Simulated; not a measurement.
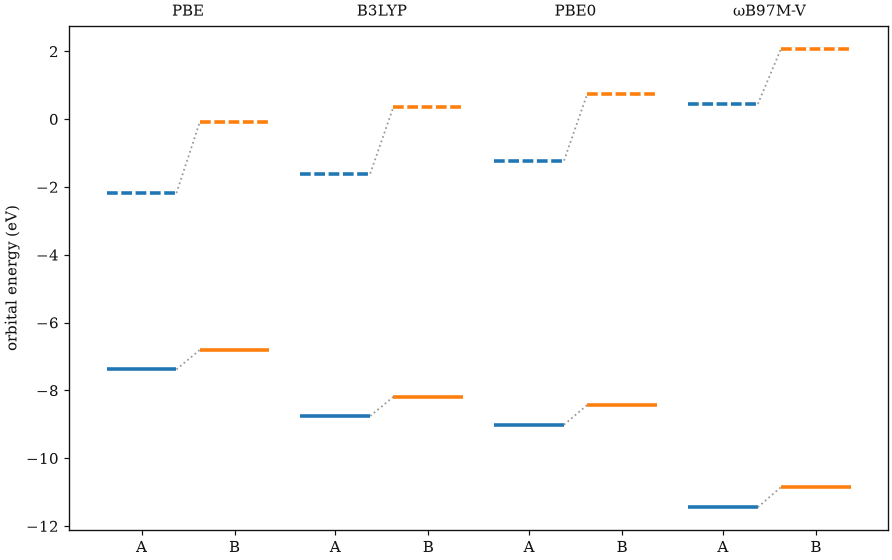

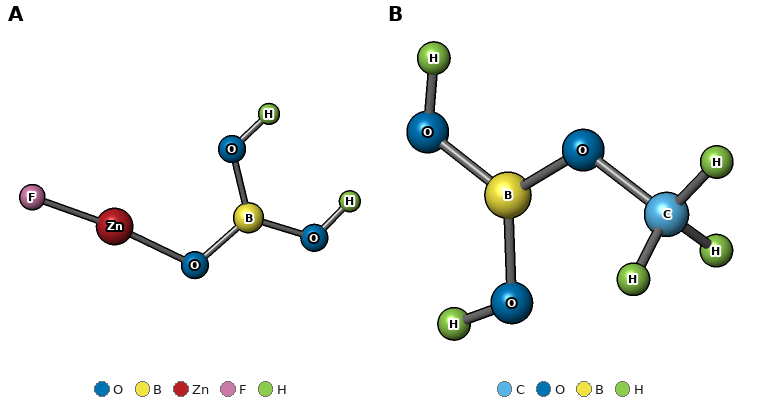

One change: A, ZnBH₂O₃F (SMILES OB(O)[O][Zn][F]), becomes B, CH₅BO₃ (SMILES COB(O)O). ZnF (bound through Zn) on O is replaced by CH₃. HOMO (solid) and LUMO (dashed) computed in def2-TZVPP at PBE0-D4/def2-TZVP geometries, both minima by their frequencies, gas phase. Empty levels above zero depend strongly on the basis.

### What does the change do to HOMO and LUMO?

PBE: the HOMO rises by 0.57 eV, the LUMO rises by 2.09 eV, and the separation goes from 5.20 to 6.71 eV. B3LYP: the HOMO rises by 0.57 eV, the LUMO rises by 1.97 eV, and the separation goes from 7.15 to 8.55 eV. PBE0: the HOMO rises by 0.59 eV, the LUMO rises by 1.97 eV, and the separation goes from 7.79 to 9.17 eV. ωB97M-V: the HOMO rises by 0.60 eV, the LUMO rises by 1.63 eV, and the separation goes from 11.89 to 12.93 eV.

### Do the functionals agree on the effect?

They agree on the direction for both levels; the HOMO shift lies between 0.57 and 0.60 eV and the LUMO shift between 1.63 and 2.09 eV, while the separations themselves differ by up to 6.7 eV between functionals.

Caveats: one conformer of each flexible molecule.
